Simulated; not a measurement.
# Tetragonal ZnSe monolayer in a perpendicular field

Aim: how the tetragonal ZnSe monolayer screens a field along its normal, and what the field does to its bands. A positive field points along +c.

Calculated with an electronic-structure code; plane-wave DFT, PBE-D3(BJ), built-in PAW (set soft_1); PAW set soft_1.

### 1. The starting structure

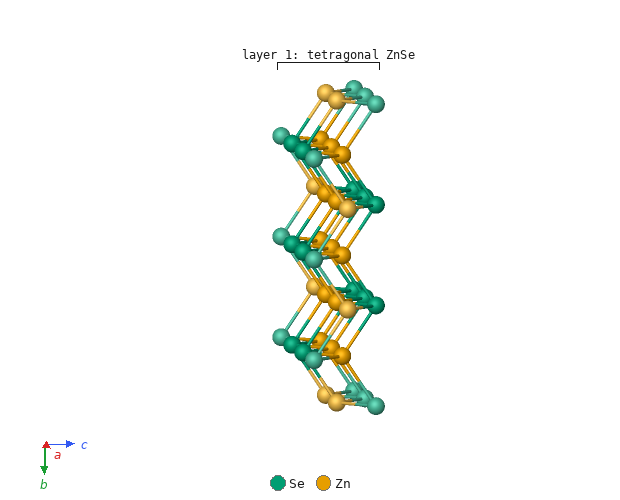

The starting structure, seen from the side, with the c axis across the page (selenium teal, zinc orange). 2×2×1 cells are drawn. Some periodic images of atoms are drawn too.

The cell holds 4 atoms: 2 Se and 2 Zn. Its edges and angles: a = 4.000 Å, b = 4.000 Å, c = 36.386 Å, α = 90.0°, β = 90.0°, γ = 90.0°. Vacuum lies along c.

### 2. Relaxing the slab

The starting cell is a guess, so the in-plane lattice and the atoms are relaxed first, with the slab cut off from its images along the normal.

Contents of input.yaml:

```yaml
crystal:
  lattice:
    - [4.0, 0.0, 0.0]
    - [0.0, 4.0, 0.0]
    - [0.0, 0.0, 36.3857259733]
  atoms:
    - { symbol: Se, position: [0.5, 0.0, 0.4630936871] }
    - { symbol: Zn, position: [0.0, 0.0, 0.5] }
    - { symbol: Zn, position: [0.5, 0.5, 0.5] }
    - { symbol: Se, position: [0.0, 0.5, 0.5369063129] }
  periodic: [true, true, false]
kpoints:
  mp_grid: { grid: [8, 8, 1] }
hamiltonian:
  xc: pbe
  dispersion: d3bj
  pseudopotentials: { kind: paw, paw: { folder: soft_1 } }
scf:
  occupations: { method: fermi_dirac, width: 0.05 }
  convergence: { dr2_threshold: 1.0e-09 }
relax:
  f_tol: 0.004
  max_steps: 90
  cell: {}
output:
  write_potential: true
  write_density: true
  volumetric_format: npy
```

Run with:

```bash
dft run input.yaml --threads 2 --pin off --max-ram 3072MiB --backend cpu --events-out ev --progress --plain --runs-dir out
```

Numbers of over 12 decimals in the logs are rounded to 6 here.

The program printed:

```text
Warning: relax.cell: scf.convergence.dr2_threshold = 1e-9 eV is looser than the 2.48558912083e-10 eV advised for a relaxation that steers and ends on the stress (1e-10 eV for each atom of the cell: 4, times the square of relax.cell.stress_2d_tol = 0.05 N/m over 12.7 Å (the atoms' height at the walk's start and 5 Å past either face), 3.941e-2 GPa, over a crystal's default 0.05). What an SCF threshold leaves in a stress goes as its square root, and in the free energy as the threshold itself, and one threshold admits the most on a small cell: [figures from the program's tests cut] Set scf.convergence.dr2_threshold to 2.48558912083e-10 eV or tighter. [rest of the remark cut]
Engine: dft, aarch64-unknown-linux-gnu
Pseudopotentials: kind: paw
Pseudopotential: Se, paw, valence charge 16, recommended cutoff 420 eV (normal), soft_1/Se.paw
Pseudopotential: Zn, paw, valence charge 12, recommended cutoff 420 eV (normal), soft_1/Zn.paw
Functional definition: PBE
  parameter kappa = 0.804
  parameter beta = 0.066725
  exchange = pbe_x(kappa = kappa, mu = beta*pi^2/3)
  correlation = pbe_c(beta = beta)
Crystal: 4 atoms, lattice volume = 582.172 Å³
Basis set: ecut = 420 eV, 11409 PW (Γ), exchange–correlation on 54×54×500 points (8 copies of the dense FFT grid, shifted against one another)
Bands: 34, of which v1, the nominal top of the filled ones, is band 28 counted from 1 (27 counted from 0)
Symmetry: 16 space group operations
Space group: P4/nmm (ITA 129), of the structure as read, at distance tolerance 8.3e-5 Å
k-points: 15 of 64
Non-local potential: Se, projectors of the file, l = 0: 2, l = 1: 2, l = 2: 3, l = 3: 1
Non-local potential: Zn, projectors of the file, l = 0: 2, l = 1: 2, l = 2: 3, l = 3: 1
PAW form: soft (Blöchl's): semilocal exchange-correlation on the pseudo side does not see the compensation charge
PAW one-centre angular grid: Se, 590 points (default); XC on 64 Gauss nodes
PAW one-centre angular grid: Zn, 590 points (default); XC on 64 Gauss nodes
Initial density: superposition of atomic densities (neutral atoms: chi_scale 0, normalization atom)
Initial wavefunctions: pseudopotential atomic-orbital guess
Functional: x = pbe(κ = 0.804, μ = 0.219515), c = pbe(β = 0.066725)
SCF iter   1: F=—  HF=-17579.650440 eV  |F-HF|=—  |Δ(HF+E_count)|=         —  Δρ=1.62e-2  dr2=2.42e0  ethr=3.10e-3  ⟨swp⟩=17.2  Hψ=3919  notcnv=0
preconditioner: auto → Resta (q_TF=auto, 1.847 Å⁻¹)  ε∞=1.7  [insulator: Δε(μ)=2.693 eV  Ē_g=10.682 eV  σ=0.050 eV  W_gap=1.00  n_scr=64 (ndim 8)  ℏωp=9.2 eV  f_vac=0.826  D(μ)=0.00/eV (n_scr^D=0)  ε∞_Penn≈1.7  vacuum switching on, ρ_ref=8.3e-3 e/Å³]
SCF iter   2: F=—  HF=-17579.074750 eV  |F-HF|=—  |Δ(HF+E_count)|=   5.76e-1  Δρ=1.15e-2  dr2=3.96e-1  ethr=3.10e-3  ⟨swp⟩=3.6  Hψ=1075  notcnv=0  defer=24
SCF iter   3: F=—  HF=-17578.955311 eV  |F-HF|=—  |Δ(HF+E_count)|=   1.19e-1  Δρ=3.46e-3  dr2=6.37e-2  ethr=7.07e-4  ⟨swp⟩=3.5  Hψ=1252  notcnv=0  defer=24
SCF iter   4: F=—  HF=-17578.949698 eV  |F-HF|=—  |Δ(HF+E_count)|=   5.61e-3  Δρ=1.96e-3  dr2=1.04e-2  ethr=1.14e-4  ⟨swp⟩=2.3  Hψ=1000  notcnv=0  defer=24
SCF iter   5: F=—  HF=-17578.949628 eV  |F-HF|=—  |Δ(HF+E_count)|=   6.99e-5  Δρ=5.76e-4  dr2=9.42e-4  ethr=1.86e-5  ⟨swp⟩=3.3  Hψ=1352  notcnv=0  defer=25
SCF iter   6: F=—  HF=-17578.949919 eV  |F-HF|=—  |Δ(HF+E_count)|=   2.90e-4  Δρ=8.10e-5  dr2=3.10e-5  ethr=1.68e-6  ⟨swp⟩=2.7  Hψ=832  notcnv=0  defer=25
SCF iter   7: F=—  HF=-17578.949928 eV  |F-HF|=—  |Δ(HF+E_count)|=   9.29e-6  Δρ=2.71e-5  dr2=3.06e-6  ethr=5.54e-8  ⟨swp⟩=3.0  Hψ=1114  notcnv=0  defer=25
SCF iter   8: F=—  HF=-17578.950039 eV  |F-HF|=—  |Δ(HF+E_count)|=   1.12e-4  Δρ=9.38e-6  dr2=4.61e-7  ethr=5.47e-9  ⟨swp⟩=2.6  Hψ=1013  notcnv=0  defer=25
SCF iter   9: F=—  HF=-17578.950040 eV  |F-HF|=—  |Δ(HF+E_count)|=   8.16e-8  Δρ=1.00e-6  dr2=1.57e-8  ethr=8.24e-10  ⟨swp⟩=2.9  Hψ=832  notcnv=0  defer=25
SCF iter  10: F=-17578.950040 eV  HF=-17578.950040 eV  |F-HF|=1.13e-9  |Δ(HF+E_count)|=   1.71e-8  Δρ=2.35e-7  dr2=3.64e-10  ethr=1.79e-12  ⟨swp⟩=9.4  Hψ=4431  notcnv=0
SCF 1 converged in 10 iterations: F = -17578.950040 eV  dr2 = 3.64e-10
  greatest PAW one-centre occupation: 1.000 electrons in one spin orbital (limit 2), on the Se atom at site 3 (counted from 0), in its partial waves of l = 2
relax step   1: F+E_penalty+E_count = -17578.95003954 eV  Δ(F+E_penalty+E_count) = +0.000e0 eV  max|allowed force component| = 2.004e0 eV/Å  Δτ_max = 0.0000 Å  P = +4.427 N/m  Ω = 582.172 Å³  fix = [c, alpha, beta]  reactions: c +0.000 N/m  (10 SCF iters, accepted)
Crystal: 4 atoms, lattice volume = 582.084 Å³
Initial density: handed on by an earlier stage of this run
Initial wavefunctions: those handed on with the density
iter 1 solved again at ethr=5.86e-5 eV; its pass at ethr=3.10e-3 eV (dr2=3.28e-2 eV) is discarded
SCF iter   1: F=—  HF=-17579.302243 eV  |F-HF|=—  |Δ(HF+E_count)|=         —  Δρ=2.55e-3  dr2=3.01e-2  ethr=5.86e-5  ⟨swp⟩=2.9  Hψ=3215  notcnv=0
preconditioner: auto → Resta (q_TF=auto, 1.847 Å⁻¹)  ε∞=1.7  [insulator: Δε(μ)=2.345 eV  Ē_g=10.885 eV  σ=0.050 eV  W_gap=1.00  n_scr=64 (ndim 8)  ℏωp=9.2 eV  f_vac=0.824  D(μ)=0.00/eV (n_scr^D=0)  ε∞_Penn≈1.7  vacuum switching on, ρ_ref=8.6e-3 e/Å³]
SCF iter   2: F=—  HF=-17579.295622 eV  |F-HF|=—  |Δ(HF+E_count)|=   6.62e-3  Δρ=1.12e-3  dr2=4.78e-3  ethr=5.38e-5  ⟨swp⟩=2.6  Hψ=937  notcnv=0
SCF iter   3: F=—  HF=-17579.295611 eV  |F-HF|=—  |Δ(HF+E_count)|=   1.14e-5  Δρ=5.77e-4  dr2=1.11e-3  ethr=8.54e-6  ⟨swp⟩=3.2  Hψ=1120  notcnv=0
SCF iter   4: F=—  HF=-17579.295348 eV  |F-HF|=—  |Δ(HF+E_count)|=   2.63e-4  Δρ=2.09e-4  dr2=1.66e-4  ethr=1.98e-6  ⟨swp⟩=2.6  Hψ=963  notcnv=0
SCF iter   5: F=—  HF=-17579.295365 eV  |F-HF|=—  |Δ(HF+E_count)|=   1.71e-5  Δρ=7.14e-5  dr2=1.63e-5  ethr=2.97e-7  ⟨swp⟩=2.5  Hψ=837  notcnv=0
SCF iter   6: F=—  HF=-17579.295375 eV  |F-HF|=—  |Δ(HF+E_count)|=   1.05e-5  Δρ=1.02e-5  dr2=1.41e-6  ethr=2.92e-8  ⟨swp⟩=3.2  Hψ=1041  notcnv=0
SCF iter   7: F=—  HF=-17579.295482 eV  |F-HF|=—  |Δ(HF+E_count)|=   1.07e-4  Δρ=4.24e-6  dr2=7.24e-8  ethr=2.51e-9  ⟨swp⟩=2.6  Hψ=912  notcnv=0
SCF iter   8: F=—  HF=-17579.295483 eV  |F-HF|=—  |Δ(HF+E_count)|=   1.77e-7  Δρ=3.12e-6  dr2=2.70e-8  ethr=1.29e-10  ⟨swp⟩=3.0  Hψ=1198  notcnv=0
SCF iter   9: F=—  HF=-17579.295483 eV  |F-HF|=—  |Δ(HF+E_count)|=   1.63e-8  Δρ=1.09e-6  dr2=4.02e-9  ethr=4.82e-11  ⟨swp⟩=2.0  Hψ=921  notcnv=0
SCF iter  10: F=-17579.295483 eV  HF=-17579.295483 eV  |F-HF|=2.18e-11  |Δ(HF+E_count)|=  5.57e-10  Δρ=1.07e-7  dr2=4.53e-11  ethr=1.79e-12  ⟨swp⟩=11.3  Hψ=3932  notcnv=0
[...]
SCF iter   7: F=—  HF=-17579.306143 eV  |F-HF|=—  |Δ(HF+E_count)|=   1.51e-8  Δρ=6.15e-7  dr2=1.53e-9  ethr=7.36e-11  ⟨swp⟩=2.5  Hψ=890  notcnv=0
SCF iter   8: F=-17579.306143 eV  HF=-17579.306143 eV  |F-HF|=6.80e-10  |Δ(HF+E_count)|=   1.42e-8  Δρ=3.56e-7  dr2=3.86e-10  ethr=1.79e-12  ⟨swp⟩=10.9  Hψ=3824  notcnv=0
SCF 3 converged in 8 iterations: F = -17579.306143 eV  dr2 = 3.86e-10
relax step   3: F+E_penalty+E_count = -17579.30614256 eV  Δ(F+E_penalty+E_count) = -1.066e-2 eV  max|allowed force component| = 3.357e-2 eV/Å  Δτ_max = 0.0246 Å  P = +0.291 N/m  Ω = 584.285 Å³  energy of the carried Pulay correction = -1.397e-4 eV  fix = [c, alpha, beta]  reactions: c +0.000 N/m  (8 SCF iters, accepted)
[...]
relax step   4: F+E_penalty+E_count = -17579.30690404 eV  Δ(F+E_penalty+E_count) = -7.615e-4 eV  max|allowed force component| = 5.187e-3 eV/Å  Δτ_max = 0.0002 Å  P = +0.104 N/m  Ω = 587.103 Å³  energy of the carried Pulay correction = -3.245e-4 eV  fix = [c, alpha, beta]  reactions: c +0.000 N/m  (7 SCF iters, accepted)
[...]
relax step   5: F+E_penalty+E_count = -17579.30701206 eV  Δ(F+E_penalty+E_count) = -1.080e-4 eV  max|allowed force component| = 4.567e-4 eV/Å  Δτ_max = 0.0037 Å  P = +0.021 N/m  Ω = 589.276 Å³  energy of the carried Pulay correction = -4.661e-4 eV  fix = [c, alpha, beta]  reactions: c +0.000 N/m  (6 SCF iters, accepted)
Initial wavefunctions: pseudopotential atomic-orbital guess (no wavefunctions were taken with the density)
iter 1 solved again at ethr=3.21e-6 eV; its pass at ethr=3.10e-3 eV (dr2=1.80e-3 eV) is discarded
SCF iter   1: F=—  HF=-17579.296598 eV  |F-HF|=—  |Δ(HF+E_count)|=         —  Δρ=1.70e-4  dr2=4.91e-6  ethr=3.21e-6  ⟨swp⟩=4.3  Hψ=5434  notcnv=0
eigensolver tolerance schedule: the retry pair's looser diagonalisation over-reported the residual by 365.10 of it (diagonalisation noise at 0.61 of the residual, at the tolerance the schedule requests for it); recorded, not acted on — ethr = c·dr2/N_el stays at c = 1.0e-1
preconditioner: auto → Resta (q_TF=auto, 1.843 Å⁻¹)  ε∞=1.7  [insulator: Δε(μ)=2.334 eV  Ē_g=10.740 eV  σ=0.050 eV  W_gap=1.00  n_scr=64 (ndim 8)  ℏωp=9.2 eV  f_vac=0.824  D(μ)=0.00/eV (n_scr^D=0)  ε∞_Penn≈1.7  vacuum switching on, ρ_ref=8.4e-3 e/Å³]
SCF iter   2: F=—  HF=-17579.303509 eV  |F-HF|=—  |Δ(HF+E_count)|=   6.91e-3  Δρ=8.69e-5  dr2=2.13e-6  ethr=8.76e-9  ⟨swp⟩=4.4  Hψ=1500  notcnv=0
SCF iter   3: F=—  HF=-17579.306758 eV  |F-HF|=—  |Δ(HF+E_count)|=   3.25e-3  Δρ=2.76e-5  dr2=5.01e-7  ethr=3.80e-9  ⟨swp⟩=3.2  Hψ=956  notcnv=0
SCF iter   4: F=—  HF=-17579.307416 eV  |F-HF|=—  |Δ(HF+E_count)|=   6.58e-4  Δρ=6.43e-6  dr2=5.68e-8  ethr=8.95e-10  ⟨swp⟩=3.3  Hψ=1033  notcnv=0  defer=1
SCF iter   5: F=—  HF=-17579.307471 eV  |F-HF|=—  |Δ(HF+E_count)|=   5.55e-5  Δρ=1.56e-6  dr2=5.16e-9  ethr=1.02e-10  ⟨swp⟩=2.9  Hψ=948  notcnv=0  defer=2
iter 6 met the thresholds in force, and the SCF goes on: an eigenvalue changes by 10.75 meV, over its tolerance of 1.04 meV (output.eigenvalues, Limitations)
SCF iter   6: F=-17579.307480 eV  HF=-17579.307478 eV  |F-HF|=1.77e-6  |Δ(HF+E_count)|=   6.99e-6  Δρ=4.59e-7  dr2=4.41e-10  ethr=1.79e-12  ⟨swp⟩=27.6  Hψ=4771  notcnv=0
iter 7 met the thresholds in force, and the SCF goes on: an eigenvalue changes by 3.13 meV, over its tolerance of 1.01 meV (output.eigenvalues, Limitations)
SCF iter   7: F=-17579.307480 eV  HF=-17579.307480 eV  |F-HF|=3.42e-7  |Δ(HF+E_count)|=   1.43e-6  Δρ=1.38e-7  dr2=4.48e-11  ethr=1.00e-12  ⟨swp⟩=9.8  Hψ=3433  notcnv=0
Mixer restart at iter 7: flushing history
SCF iter   8: F=-17579.307480 eV  HF=-17579.307480 eV  |F-HF|=1.20e-10  |Δ(HF+E_count)|=   3.42e-7  Δρ=3.99e-8  dr2=1.07e-11  ethr=1.00e-12  ⟨swp⟩=9.5  Hψ=3361  notcnv=0
SCF 6 converged in 8 iterations: F = -17579.307480 eV  dr2 = 1.07e-11
relax step   6: F+E_penalty+E_count = -17579.30748021 eV  Δ(F+E_penalty+E_count) = -4.681e-4 eV  max|allowed force component| = 4.115e-4 eV/Å  Δτ_max = 0.0000 Å  P = +0.020 N/m  Ω = 589.276 Å³  fix = [c, alpha, beta]  reactions: c +0.000 N/m  stress off target by 2.04e-2 N/m on what of the cell is left free  SCF on the basis re-selected at this cell (its energy is not comparable with the rows above)  (8 SCF iters)
basis re-selected at this cell: Δ(F+E_penalty+E_count) = -4.681e-4 eV, ΔP = -0.001 N/m vs the last step (what re-selecting the basis moved, of the pressure what is left beyond the Pulay correction that the steps carried, after the strain that the cell walked since its last selection, with what the two solves' SCF thresholds leave and, on support functions, any second-order correction that the steps lacked; it is no m [...]
WARN: The output density's exchange-correlation potential varies sharply where the density is thin. Do not read a vacuum level from v_tot or v_xc, or from such a field of the output density. On a cell that repeats whose density bears no net charge and no dipole along the vacuum's axis use v_es (v_loc + v_h of the components); under efield.dipole_correction with no amplitude use v_es + v_field, which holds any externa [...]
SCF converged after 8 iterations
an eigenvalue changed by more than its tolerance at an iteration that met the thresholds in force, so the SCF went on 2 times, its first undamped step at iteration 7: the last check found none over its tolerance
Free energy (F): -17579.307480 eV
Harris-Foulkes:  -17579.307480 eV  (|F-HF|=1.20e-10)
Internal energy: -17579.307480 eV  (E = F + TS)
E sigma→0 (E₀):  -17579.307480 eV
Fermi energy:    -4.686345 eV
--- Per-component energies (eV) ---
  E_band       = -1465.260649
  E_kinetic    = 514.810179
  E_local      = -144241.313758  (includes V_loc(G=0)·N_el)
  E_nonlocal   = 933.004790
  E_hartree    = 71414.035239
  E_xc         = -326.406021
  E_vxc        = -281.840849  (∫ρ·V_xc dr)
  E_paw        = -8056.599396  (= ΣΔE_a)
  E_vpaw       = -1217.990386  (= ΣTr[D̂ρ^β])
  E_aug_tail   = -0.001197  (compensation charges beyond the density's cutoff)
  E_ewald      = 62184.036055
  E_disp       = -0.873371  (pairwise vdW)
  E_smearing   = -0.000000  (= −TS)
  E_closure    = -0.000000  (closes the sum)
  Σ components = -17579.307480   (vs F -17579.307480, Δ=0.00e0)
--- Forces (eV/Å), atoms counted from 1 ---
  atom   1  Se     0.00000000     0.00000000    -0.00041148
  atom   2  Zn     0.00000000    -0.00000000     0.00000000
  atom   3  Zn     0.00000000    -0.00000000    -0.00000000
  atom   4  Se     0.00000000     0.00000000     0.00041148
  max |Σ_I F_I| component: 1.35e-27 eV/Å
--- 2D stress c σ (N/m, compression-positive) ---
        0.020436       0.000000       0.000000
        0.000000       0.020436       0.000000
        0.000000       0.000000       0.000000
  P = ½ c Tr σ = 0.0204 N/m
--- Band table (eV; the first three rows and the last of 15) ---
  k-point 0: bands = [... 24 lower, -7.8625, -6.5280, -5.8965, -5.8965, -3.5622, -3.2612, -2.5953, -0.3845, ... 2 higher]
  k-point 1: bands = [... 24 lower, -7.7339, -6.4986, -6.3290, -5.9125, -3.2283, -2.9096, -1.9958, -0.5384 (-0.5384°), ... 2 higher]
  k-point 2: bands = [... 24 lower, -7.3914, -6.9563, -6.5551, -5.9835, -3.0444, -2.4528, -0.9464 (-0.9463°), -0.0821 (-0.0822°), ... 2 higher]
  k-point 14: bands = [... 24 lower, -8.1902, -8.1902, -8.1722, -8.1722, -1.9106, -1.9106, -1.6887, -1.6887, ... 2 higher]
  ° read free of the cell's end (the report's vacuum.weakly_bound_levels)
--- Relaxed structure (5 steps of the walk, 5 accepted, 1 SCFs on fresh bases) ---
  F+E_penalty+E_count = -17579.30748021 eV   max|allowed force component| = 4.115e-4 eV/Å   (the final SCF, on the basis selected at the relaxed cell)
  cell:  # Å, volume = 589.2760 Å³
    - [4.024332, 0, 0.0]
    - [0, 4.024332, 0.0]
    - [0.0, 0.0, 36.3857259733]
  atoms:
    - { symbol: Se, position: [0.500000, 0, 0.458377] }
    - { symbol: Zn, position: [0, 0, 0.5] }
    - { symbol: Zn, position: [0.500000, 0.500000, 0.5] }
    - { symbol: Se, position: [0, 0.500000, 0.541623] }
```

It took 78 s on 2 threads of Arm Neoverse V1, shared host; peak memory 0.85 GiB.

Step by step:

| step | energy less that of the first step (eV) | largest force component (eV/Å) | volume (Å³) |
| --- | --- | --- | --- |
| 1 | 0.0000 | 2.0042 | 582.17 |
| 2 | -0.3454 | 0.3191 | 582.08 |
| 3 | -0.3561 | 0.0336 | 584.29 |
| 4 | -0.3569 | 0.0052 | 587.10 |
| 5 | -0.3570 | 0.0005 | 589.28 |
| 6* | -0.3574 | 0.0004 | 589.28 |

Relaxation steps marked * repeat the geometry before them on a plane-wave basis chosen anew for their cell, so energy and pressure can jump there.

Forces are held to the 16 operations that the run works with; a distortion that breaks them can't arise in this run.

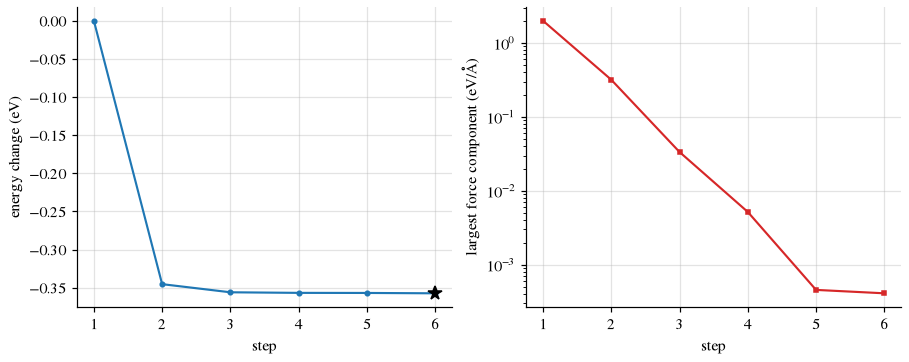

Energy and largest force along the relaxation. Stars mark steps on a basis chosen anew.

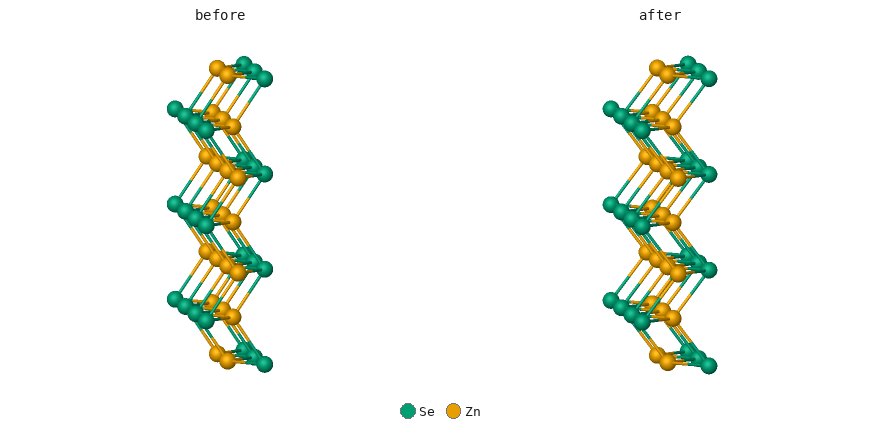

Before and after, at one scale.

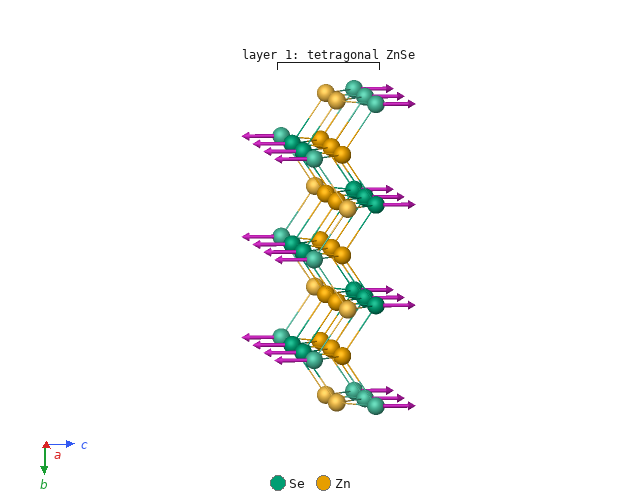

Displacements in the relaxation, exaggerated, measured against the changing cell; the longest in the cell stands for 0.17 Å. 2×2×1 cells are drawn. Some periodic images of atoms are drawn too.

| cell as run | before | after | change |
| --- | --- | --- | --- |
| a (Å) | 4.000 | 4.024 | +0.6 % |
| b (Å) | 4.000 | 4.024 | +0.6 % |

The atoms that moved most (Å, along periodic axes as changes of fractional coordinates times the final cell, across vacuum about the mean position):

| atom | dx | dy | dz | length |
| --- | --- | --- | --- | --- |
| Se1 | 0.000 | 0.000 | -0.172 | 0.172 |
| Se4 | 0.000 | 0.000 | 0.172 | 0.172 |

The relaxed structure:

```xyz
4
Lattice="4.0243 0.0000 0.0000 0.0000 4.0243 0.0000 0.0000 0.0000 36.3857" Properties=species:S:1:pos:R:3
Se    2.0122    0.0000   16.6784
Zn    0.0000    0.0000   18.1929
Zn    2.0122    2.0122   18.1929
Se    0.0000    2.0122   19.7073
```

This step gave:

* gap on the k-mesh: 2.334 eV

The lattice constant a goes from 4.000 to 4.024 Å.

[end of part 1 of 2]

[Logs are printed without paths, hosts, clocks, repeated set-up lines and the standing remarks that a program may print on its own settings, such as how far it seeks lower states.]

[Hosts, paths, dates, database ids (printed as entryN), source tags and the programs' standing remarks are cut or masked in the printed files.]

[Maps of the electrostatic potential energy from the program leave out the sawtooth potential of an applied field or a dipole correction, so their vacuum need not be flat; planar profiles and work functions include it.]
